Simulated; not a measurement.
# Y on the Nb(100) surface

Y atoms on one face of a Nb(100) slab of five planes, one for every four atoms of the outermost plane. The atoms were relaxed with PBE. Deeper planes are drawn paler.

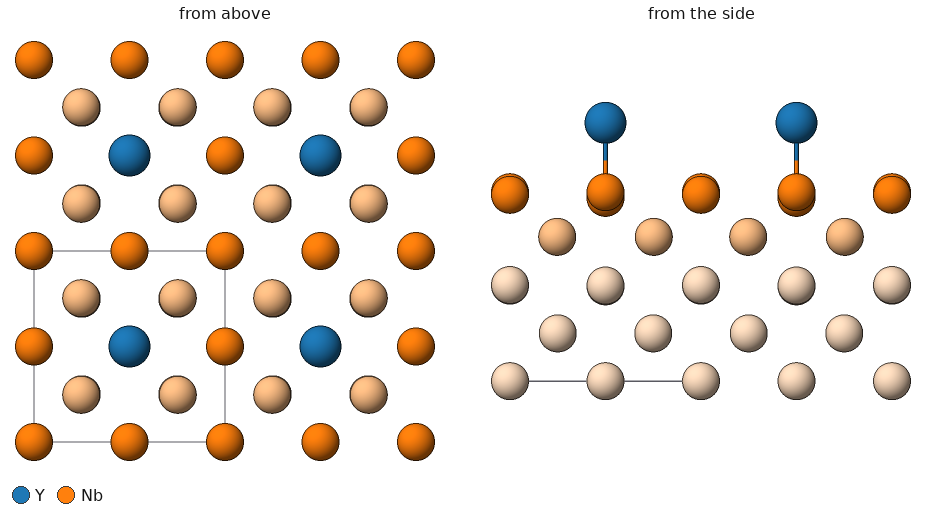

Each Y sits on top of one atom, 2.47 Å above the outermost plane of Nb, with Y–Nb distances of 2.59 Å. Whether another site would be lower in energy isn't told by this run.

The run (relaxation of atoms and DOS, PBE, YNb20, 21 atoms, k-mesh 5×5×1, cutoff 420 eV) took 4.1 min on 4 threads of Intel Xeon Gold 6455B (Sapphire Rapids), shared host.
